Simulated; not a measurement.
CH5AlBF

```yaml
atoms:
  - { symbol: B, position_ang: [-0.9617, 1.5765, -0.8845] }
  - { symbol: Al, position_ang: [0.2506, -0.1159, -0.5751] }
  - { symbol: C, position_ang: [0.5131, -1.1051, 1.0692] }
  - { symbol: F, position_ang: [1.1205, -0.6538, -1.9013] }
  - { symbol: H, position_ang: [-2.1295, 1.5039, -1.2438] }
  - { symbol: H, position_ang: [-0.5679, 2.7206, -0.6980] }
  - { symbol: H, position_ang: [-0.3196, -0.9894, 1.7957] }
  - { symbol: H, position_ang: [0.6543, -2.1888, 0.8642] }
  - { symbol: H, position_ang: [1.4401, -0.7480, 1.5737] }
```

Theory: RKS LDA/def2-SVP.

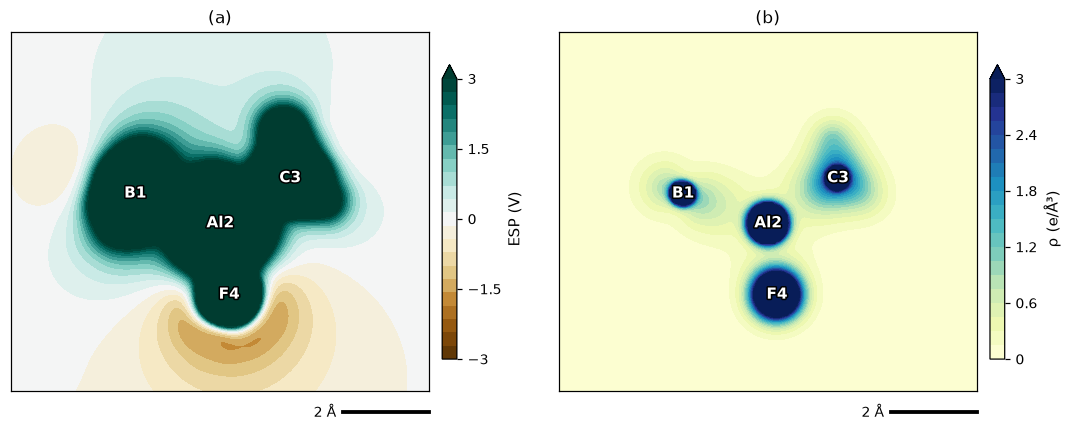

Figure 1. (a) electrostatic potential; (b) total electron density on the plane of atoms B1, Al2 and F4.

> What does the map show?

The plane passes through B, Al, C and F nuclei.
Al–F (1.67 Å): ρ at the midpoint is about 0.78 e/Å³.
C–Al (1.94 Å): ρ at the midpoint is about 0.72 e/Å³.
Al–B (2.10 Å): the density is about 0.6 e/Å³ at the midpoint.
In this plane, outside the dense part of the molecule, the potential is most negative (−1.6 V) near F4.

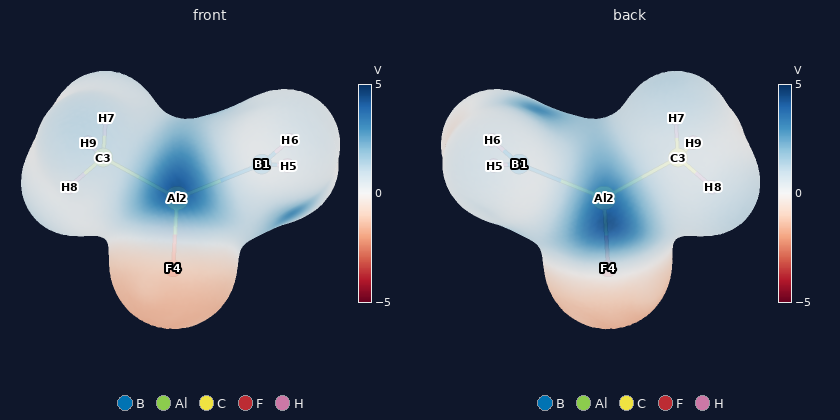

Figure 2. The electrostatic potential painted on the density surface at 0.004 e/bohr³, seen from the front and from behind; the colour scale runs from red (negative) to blue (positive).

> Which sites attract a positive test charge, and which a negative one?

A positive charge is drawn to the negative regions and a negative charge to the positive ones. The most negative region (about −1.5 V, or −35 kcal/mol for a unit charge) lies over F4, the most positive (about +4.2 V, or +97 kcal/mol for a unit charge) over Al2.

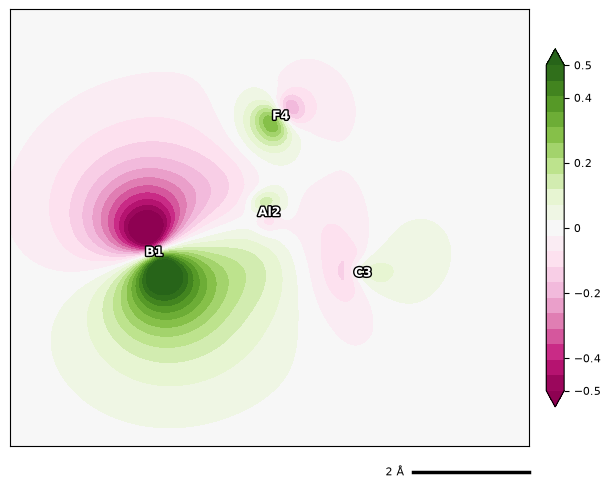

Figure 3. One frontier orbital on the plane of atoms C3, Al2 and F4 (values in Å⁻³ᐟ²; the overall sign is arbitrary).

> Which orbital is it: HOMO or LUMO?

The LUMO, at −3.75 eV. It lies mainly on B1 (about 70 %), H5 (about 5 %) and H6 (about 5 %).

Time and hardware: the LDA/def2-SVP relaxation behind this (9 atoms in its input) needed 54 s (wall time) on one thread of Intel Xeon Platinum 8488C (Sapphire Rapids), with a peak memory of 0.15 GiB. The command was `dft run input.yaml --threads 1 --pin off --max-ram 2048MiB --backend cpu --events-out ev --progress --plain --runs-dir out`. The host was shared with other jobs. The program was a development build.
